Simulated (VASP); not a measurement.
# Li: single-point calculation

The run: single-point calculation of Li (Im-3m, 1 atom in the cell). Method and program: Kohn-Sham DFT of a periodic cell, PBE, VASP PAW PBE potentials, recommended, no spin polarisation (VASP 6.6.1).

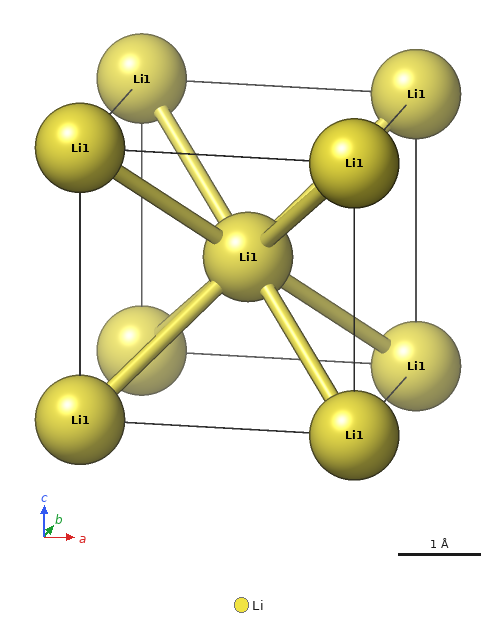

The input geometry (ball-and-stick view of the cell 2 times as large as that of the calculation, set on its symmetry axes, seen slightly off an axis; atoms are numbered from 1 in the order of the input). An atom can appear more than once, as a periodic image. Near neighbours in the periodic cell (some may lie outside the picture): Li has 8 Li at 2.97 Å.

INCAR
```
SYSTEM = Li
ALGO     = Normal         ! electronic algorithm
EDIFF    = 1E-7           ! SCF threshold, eV
ENCUT    = 520            ! plane-wave cutoff, eV
GGA      = PE             ! functional
ISIF     = 2              ! what is computed and relaxed
ISMEAR   = -1             ! smearing method
LASPH    = .TRUE.         ! aspherical terms in the spheres
LCHARG   = .TRUE.         ! write CHGCAR
LELF     = .TRUE.         ! ELF
LREAL    = .FALSE.        ! projectors in reciprocal space
LVHAR    = .TRUE.       
LWAVE    = .FALSE.        ! write WAVECAR
NBANDS   = 8              ! bands
NELM     = 100            ! most SCF steps
PREC     = Accurate       ! precision mode
SIGMA    = 0.05           ! smearing width, eV
```

KPOINTS
```
k-points
0
G
  20 20 20
  0 0 0
```

POSCAR
```
Li
1.0
   -1.7155095526      1.7155095526      1.7155095526
    1.7155095526     -1.7155095526      1.7155095526
    1.7155095526      1.7155095526     -1.7155095526
Li
1
Direct
    0.0000000000      0.0000000000      0.0000000000
```

Command:
```bash
cat potpaw_PBE.64/Li_sv/POTCAR > POTCAR
mpirun -np 1 vasp_std > vasp.out
```

OSZICAR
```
N       E                     dE             d eps       ncg     rms          rms(c)
DAV:   1    -0.176423489679E+00   -0.17642E+00   -0.70763E+02  4128   0.259E+02
DAV:   2    -0.188700082601E+01   -0.17106E+01   -0.16711E+01  5984   0.342E+01
DAV:   3    -0.190793100348E+01   -0.20930E-01   -0.20884E-01  4592   0.307E+00
DAV:   4    -0.190827752462E+01   -0.34652E-03   -0.34651E-03  6080   0.326E-01
DAV:   5    -0.190827954254E+01   -0.20179E-05   -0.20179E-05  4760   0.166E-02    0.210E-01
DAV:   6    -0.190718885993E+01    0.10907E-02   -0.30212E-04  6400   0.650E-02    0.120E-01
DAV:   7    -0.190669246480E+01    0.49640E-03   -0.71160E-04  6216   0.104E-01    0.283E-02
DAV:   8    -0.190669068786E+01    0.17769E-05   -0.66040E-06  4568   0.189E-02    0.116E-03
DAV:   9    -0.190668835605E+01    0.23318E-05   -0.35522E-07  6216   0.534E-03    0.358E-04
DAV:  10    -0.190668739816E+01    0.95788E-06   -0.20502E-08  2888   0.100E-03    0.182E-04
DAV:  11    -0.190668738971E+01    0.84574E-08   -0.32068E-09  2376   0.492E-04
   1 F= -.19066874E+01 E0= -.19046784E+01  d E =-.401807E-02
```

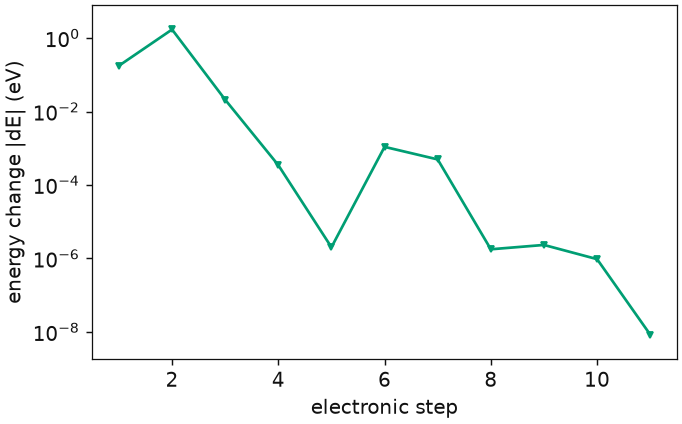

Convergence of the self-consistent field: energy change |dE| against the electronic step. It takes 11 electronic steps. The density is held fixed in the first few steps, and dE rises again when its update begins.

Parts of OUTCAR
```
SYSTEM = Li
   EDIFF = 1E-7
   ENCUT = 520
   GGA = PE
   ISIF = 2
   ISMEAR = -1
   LASPH = .TRUE.
   LREAL = .FALSE.
   NELM = 100
   PREC = Accurate

 ion  position               nearest neighbor table
   1  0.000  0.000  0.000-

  LATTYP: Found a body centered cubic cell.
 ALAT       =     3.4310191052

  Lattice vectors:

 A1 = (  -1.7155095526,   1.7155095526,   1.7155095526)
 A2 = (   1.7155095526,  -1.7155095526,   1.7155095526)
 A3 = (   1.7155095526,   1.7155095526,  -1.7155095526)

Analysis of symmetry for initial positions (statically):
=====================================================================
 Subroutine PRICEL returns:
 Original cell was already a primitive cell.

 Routine SETGRP: Setting up the symmetry group for a
 body centered cubic supercell.

 Subroutine GETGRP returns: Found 48 space group operations
 (whereof 48 operations were pure point group operations)
 out of a pool of 48 trial point group operations.

The static configuration has the point symmetry O_h .

Analysis of symmetry for dynamics (positions and initial velocities):
=====================================================================
 Subroutine PRICEL returns:
 Original cell was already a primitive cell.

 Routine SETGRP: Setting up the symmetry group for a
 body centered cubic supercell.

 Subroutine GETGRP returns: Found 48 space group operations
 (whereof 48 operations were pure point group operations)
 out of a pool of 48 trial point group operations.

The dynamic configuration has the point symmetry O_h .

 Subroutine INISYM returns: Found 48 space group operations
 (whereof 48 operations are pure point group operations),
 and found     1 'primitive' translations

----------------------------------------------------------------------------------------

                                     Primitive cell

  volume of cell :      20.1948

  direct lattice vectors                    reciprocal lattice vectors
    -1.715509553  1.715509553  1.715509553     0.000000000  0.291458593  0.291458593
     1.715509553 -1.715509553  1.715509553     0.291458593  0.000000000  0.291458593
     1.715509553  1.715509553 -1.715509553     0.291458593  0.291458593  0.000000000

  length of vectors
     2.971349706  2.971349706  2.971349706     0.412184695  0.412184695  0.412184695

  position of ions in fractional coordinates (direct lattice)
     0.000000000  0.000000000  0.000000000

  ion indices of the primitive-cell ions
   primitive index   ion index
                 1           1

----------------------------------------------------------------------------------------

 KPOINTS: k-points

Automatic generation of k-mesh.
 Grid dimensions read from file:
 generate k-points for:   20   20   20

 Generating k-lattice:

  Cartesian coordinates                     Fractional coordinates (reciprocal lattice)
     0.000000000  0.014572930  0.014572930     0.050000000  0.000000000  0.000000000
     0.014572930  0.000000000  0.014572930     0.000000000  0.050000000  0.000000000
     0.014572930  0.014572930  0.000000000     0.000000000  0.000000000  0.050000000

  Length of vectors
     0.020609235  0.020609235  0.020609235

  Shift w.r.t. Gamma in fractional coordinates (k-lattice)
     0.000000000  0.000000000  0.000000000

 Subroutine IBZKPT returns following result:
 ===========================================

 Found    256 irreducible k-points:

 Following reciprocal coordinates:
            Coordinates               Weight
  0.000000  0.000000  0.000000      1.000000
  0.050000  0.000000  0.000000     12.000000
  0.100000  0.000000  0.000000     12.000000
  0.150000  0.000000  0.000000     12.000000
  0.200000  0.000000  0.000000     12.000000
  0.250000  0.000000  0.000000     12.000000
  0.300000  0.000000  0.000000     12.000000
  0.350000  0.000000  0.000000     12.000000
  0.400000  0.000000  0.000000     12.000000
  0.450000  0.000000  0.000000     12.000000
  0.500000  0.000000  0.000000      6.000000
  0.050000  0.050000  0.000000     24.000000
  0.100000  0.050000  0.000000     48.000000
  0.150000  0.050000  0.000000     48.000000
  0.200000  0.050000  0.000000     48.000000
  0.250000  0.050000  0.000000     48.000000
  0.300000  0.050000  0.000000     48.000000
  0.350000  0.050000  0.000000     48.000000
  0.400000  0.050000 -0.000000     48.000000
  0.450000  0.050000  0.000000     48.000000
  0.100000  0.100000  0.000000     24.000000
  0.150000  0.100000  0.000000     48.000000
  0.200000  0.100000  0.000000     48.000000
  0.250000  0.100000  0.000000     48.000000
 [... further k-points ...]
   k-points           NKPTS =    256   k-points in BZ     NKDIM =    256   number of bands    NBANDS=      8
   number of dos      NEDOS =    301   number of ions     NIONS =      1
   total plane-waves  NPLWV =  13824
   dimension x,y,z NGX =    24 NGY =   24 NGZ =   24
   dimension x,y,z NGXF=    48 NGYF=   48 NGZF=   48
   ions per type =               1
   NGX,Y,Z   is equivalent  to a cutoff of  13.43, 13.43, 13.43 a.u.
   NGXF,Y,Z  is equivalent  to a cutoff of  26.86, 26.86, 26.86 a.u.
 SYSTEM =  Li
   PREC   = accura    normal or accurate (medium, high low for compatibility)
   ISTART =      0    job   : 0-new  1-cont  2-samecut
   ICHARG =      2    charge: 1-file 2-atom 10-const
   ISPIN  =      1    spin polarized calculation?
   LNONCOLLINEAR =      F non collinear calculations
   LSORBIT =      F    spin-orbit coupling
   LASPH  =      T    aspherical Exc in radial PAW
   ENCUT  =  520.0 eV  38.22 Ry    6.18 a.u.   5.52  5.52  5.52*2*pi/ulx,y,z
   NELM   =    100;   NELMIN=  2; NELMDL= -5     # of ELM steps
   EDIFF  = 0.1E-06   stopping-criterion for ELM
   LREAL  =      F    real-space projection
   EDIFFG = 0.1E-05   stopping-criterion for IOM
   NSW    =      0    number of steps for IOM
   IBRION =     -1    ionic relax: 0-MD 1-quasi-New 2-CG
   NFREE  =      0    steps in history (QN), initial steepest desc. (CG)
   ISIF   =      2    stress and relaxation
   ISYM   =      2    0-nonsym 1-usesym 2-fastsym
   POTIM  = 0.5000    time-step for ionic-motion
   TEBEG  =    0.0;   TEEND  =   0.0 temperature during run
   PSTRESS=    0.0 pullay stress
   NELECT =       3.0000    total number of electrons
   NUPDOWN=      -1.0000    fix difference up-down
   EMIN   =  10.00;   EMAX   =-10.00  energy-range for DOS
   EFERMI =   0.00;   METHOD = LEGACY
   ISMEAR =    -1;   SIGMA  =   0.05  broadening in eV -4-tet -1-fermi 0-gaus
   EFERMI_NEDOS =   21; number of points for ismear=-14 and -15
   IALGO  =     38    algorithm
   IMIX   =      4    mixing-type and parameters
     AMIX     =   0.40;   BMIX     =  1.00
     AMIX_MAG =   1.60;   BMIX_MAG =  1.00
  volume/ion in A,a.u.               =      20.19       136.28
  Fermi-wavevector in a.u.,A,eV,Ry     =   0.867033  1.638454 10.228120  0.751746
  Thomas-Fermi vector in A             =   1.985508
   LORBIT       =      0    0 simple, 1 ext, 2 COOP (PROOUT), +10 PAW based schemes
   GGA     = PE    functional components
   LHFCALC =     F    Hartree Fock is set to
   AEXX    =    0.0000 exact exchange contribution
   IVDW    =     0    specifies the selected vdW correction
   LEPSILON=     F    determine dielectric tensor
   LRPA    =     F    only Hartree local field effects (RPA)
 non-spin polarized calculation
  energy-cutoff  :      520.00
  volume of cell :       20.19
 maximum number of plane-waves:       563
 NGX is ok and might be reduce to    24
   NGX = 11   NGY = 11   NGZ = 11

 number of electron       3.0000001 magnetization

 Free energy of the ion-electron system (eV)
  ---------------------------------------------------
  ext. energy  EPLUGINS =         0.00000000
  ---------------------------------------------------
  free energy    TOTEN  =        -1.90668739 eV

  energy without entropy =       -1.90266932  energy(sigma->0) =       -1.90467835

 E-fermi :   0.6453     XC(G=0):  -7.0532     alpha+bet : -7.4069

 val. band max:        0.6289305679   @ k =   0.3000   0.2000   0.0000
 cond. band min:       0.6564811762   @ k =  -0.3500   0.3500   0.2500
 fundamental gap:      0.0275506083
 Fermi energy:         0.6453487203

 k-point     1 :       0.0000    0.0000    0.0000
  band No.  band energies     occupation
      1     -45.8871      2.00000
      2      -2.9296      2.00000
      3      15.2796      0.00000
      4      15.2796      0.00000
      5      15.2796      0.00000
      6      20.0586      0.00000
      7      20.0586      0.00000
      8      20.0586      0.00000

 k-point     2 :       0.0500    0.0000    0.0000
  band No.  band energies     occupation
      1     -45.8866      2.00000
      2      -2.8822      2.00000
      3      14.9590      0.00000
      4      15.0277      0.00000
      5      15.1958      0.00000
      6      19.1961      0.00000
      7      19.3396      0.00000
      8      20.4322      0.00000

 k-point     3 :       0.1000    0.0000    0.0000
  band No.  band energies     occupation
      1     -45.8852      2.00000
      2      -2.7399      2.00000
      3      13.9872      0.00000
      4      14.4382      0.00000
      5      14.9522      0.00000
      6      18.1770      0.00000
      7      18.3283      0.00000
      8      19.9979      0.00000

 k-point     4 :       0.1500    0.0000    0.0000
  band No.  band energies     occupation
      1     -45.8830      2.00000
      2      -2.5030      2.00000
      3      12.5491      0.00000
      4      13.7451      0.00000
      5      14.5816      0.00000
      6      17.3965      0.00000
      7      17.6572      0.00000
      8      19.8670      0.00000

 k-point     5 :       0.2000    0.0000    0.0000
  band No.  band energies     occupation
      1     -45.8802      2.00000
      2      -2.1710      2.00000
      3      10.9475      0.00000
      4      13.0702      0.00000
      5      14.1429      0.00000
      6      16.5793      0.00000
      7      17.4393      0.00000
      8      20.0030      0.00000

 [... the levels of 18 k-points are left out ...]

 k-point    24 :       0.2500    0.1000    0.0000
  band No.  band energies     occupation
      1     -45.8734      2.00000
      2      -1.0841      2.00000
      3       7.8928      0.00000
      4      10.9081      0.00000
      5      12.4514      0.00000
      6      16.9128      0.00000
      7      17.6402      0.00000
      8      20.9445      0.00000

 [... further k-points ...]

------------------------ aborting loop because EDIFF is reached ----------------------------------------

  FORCE on cell =-STRESS in cart. coord.  units (eV):
  Direction    XX          YY          ZZ          XY          YZ          ZX
  --------------------------------------------------------------------------------------
  -------------------------------------------------------------------------------------
  Total       -0.0039116     -0.0039116     -0.0039116      0.0000000      0.0000000      0.0000000
  in kB       -0.3103302     -0.3103302     -0.3103302      0.0000000      0.0000000      0.0000000
  external PRESSURE =      -0.3103302 kB  Pullay stress =       0.0000000 kB

 VOLUME and BASIS-vectors are now :
 -----------------------------------------------------------------------------
  energy-cutoff  :      520.00
  volume of cell :       20.19
      direct lattice vectors                 reciprocal lattice vectors
    -1.715509553  1.715509553  1.715509553     0.000000000  0.291458593  0.291458593
     1.715509553 -1.715509553  1.715509553     0.291458593  0.000000000  0.291458593
     1.715509553  1.715509553 -1.715509553     0.291458593  0.291458593  0.000000000

 POSITION                                       TOTAL-FORCE (eV/Angst)
 -----------------------------------------------------------------------------------
      0.00000      0.00000      0.00000        -0.000000      0.000000      0.000000
 -----------------------------------------------------------------------------------
    total drift:                                0.000000      0.000000     -0.000000

  FREE ENERGIE OF THE ION-ELECTRON SYSTEM (eV)
  ---------------------------------------------------
  free  energy   TOTEN  =        -1.9066873897 eV

  energy  without entropy=       -1.9026693186  energy(sigma->0) =       -1.90467835
```

CONTCAR
```
Li
   1.00000000000000
    -1.7155095525999999    1.7155095525999999    1.7155095525999999
     1.7155095525999999   -1.7155095525999999    1.7155095525999999
     1.7155095525999999    1.7155095525999999   -1.7155095525999999
  Li
     1
Direct
     0.0000000000000000    0.0000000000000000    0.0000000000000000

  0.00000000E+00  0.00000000E+00  0.00000000E+00
```

Key numbers

- outcome: converged
- space group (tolerance 0.01 Å): Im-3m (229)
- electrons treated: 3
- free energy: −1.9067 eV
- gap on the k-point mesh: none (metallic)
- pressure: −0.03 GPa
- largest force (length of the vector): under 0.001 eV/Å
- hardware: 1 thread of Intel Xeon (Sapphire Rapids), 64 GiB of memory available, shared host
- wall time: 13 s
- peak memory: 0.14 GiB
